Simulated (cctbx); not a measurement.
# Bonding in the diffraction of RbMnF₃

RbMnF₃ in the cubic space group Pm3̄m; a = 4.287 Å. Static structure factors of the conventional cell, from a density by PBE in GPAW (a 550 eV cutoff and 5 × 5 × 5 k-points), are set against those of free spherical atoms at the same places. The geometry is the one relaxed with PBE. The run is spin-polarised and started ferromagnetic. The right panel gives the relative changes of the structure factors for X-rays and for electrons, without the weakest reflections.

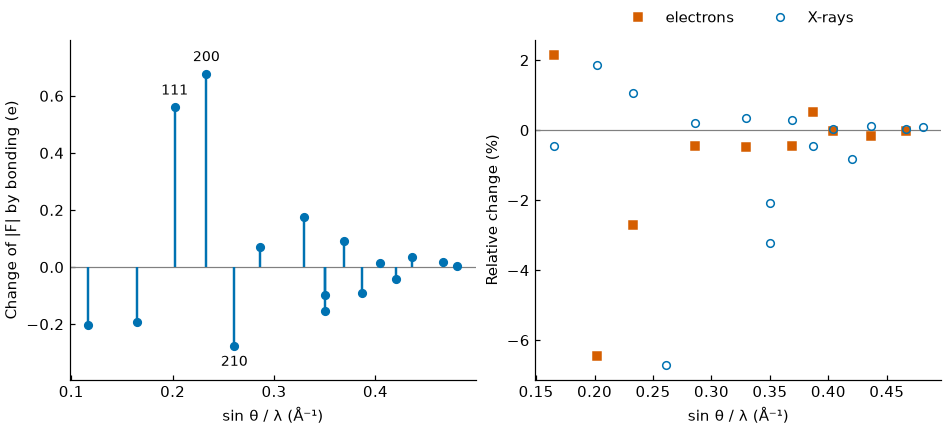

Among the reflections shown the largest change is on 200: |F| goes from 63.97 to 64.64 e, a change of +1.1 %. Past 0.33 Å⁻¹ no reflection shown changes by more than 0.18 e. Bonding rearranges the outer electrons, which are spread out and therefore scatter to small angles alone. Electrons feel the nuclei and the electrons together, and at low angles the two nearly cancel, so the same change of density weighs more: for electrons the structure factor of 111 changes by −6.4 %, for X-rays by 1.9 %.

| reflection | d (Å) | free atoms (e) | crystal (e) | change (e) |
| --- | --- | --- | --- | --- |
| 100 | 4.287 | 3.15 | 2.95 | −0.202 |
| 110 | 3.031 | 43.91 | 43.72 | −0.194 |
| 111 | 2.475 | 30.30 | 30.86 | 0.561 |
| 200 | 2.143 | 63.97 | 64.64 | 0.678 |
| 210 | 1.917 | 4.14 | 3.86 | −0.277 |
| 211 | 1.750 | 36.62 | 36.70 | 0.072 |
| 220 | 1.516 | 52.78 | 52.96 | 0.177 |
| 221 | 1.429 | 4.77 | 4.67 | −0.099 |

Unless a measurement is named, the values are calculated.

Wall times in the study that this comes from, which may hold more runs than are used here (RbMnF3), on shared hosts:

| program | run | level | atoms | k-mesh | cutoff | hardware | wall time |
| --- | --- | --- | --- | --- | --- | --- | --- |
| GPAW | SCF and density | PBE, spin-polarised | 5 | 5×5×5 | 550 eV | 4 MPI ranks of Intel Xeon at 2.60GHz (Ice Lake) | 13 s |
| cctbx | structure factors | – | – | – | – | 1 thread of Intel Xeon at 2.60GHz (Ice Lake) | 0.24 s |

Each time is that of one step. Some steps read the files of earlier runs, which need not all be listed here.
